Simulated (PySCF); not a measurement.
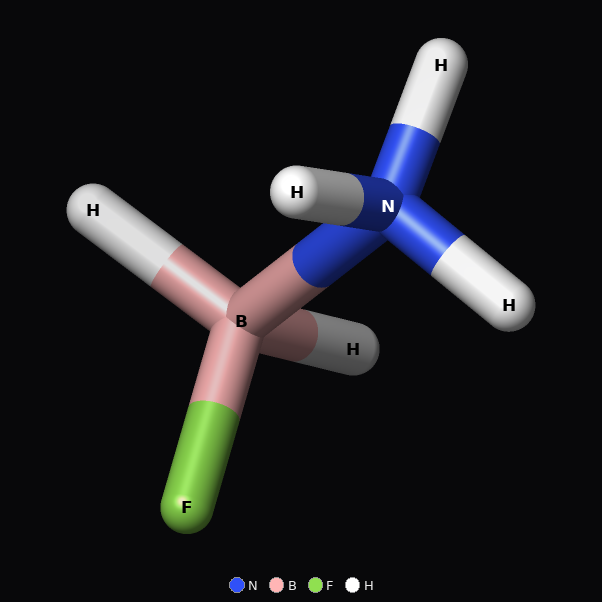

The geometry was computed by an optimisation with GFN2-xTB. No frequency run is at hand to confirm it as a minimum. Level of theory: ωB97X-D/def2-SVPD, gas phase (PySCF 2.14.0). Excitations: vertical, linear response.

Give the mean static polarisability at this level.

Answer. 29.4 bohr³.

Give the HOMO energy (Kohn–Sham orbital) at this level.

Answer. −9.52 eV.

Give the lowest vertical singlet excitation at this level.

Answer. 6.85 eV.

Give the dipole moment at this level.

Answer. 5.53 D.

The geometry is semi-empirical. Around B such bond lengths and angles can be off by a tenth of an ångström or more and by several degrees, and values that hang on the shape move with them.

Cost: the TDDFT wB97X-D/def2-SVPD run behind this (8 atoms in its input) took 5.2 s (wall time) on one thread (processor not recorded).
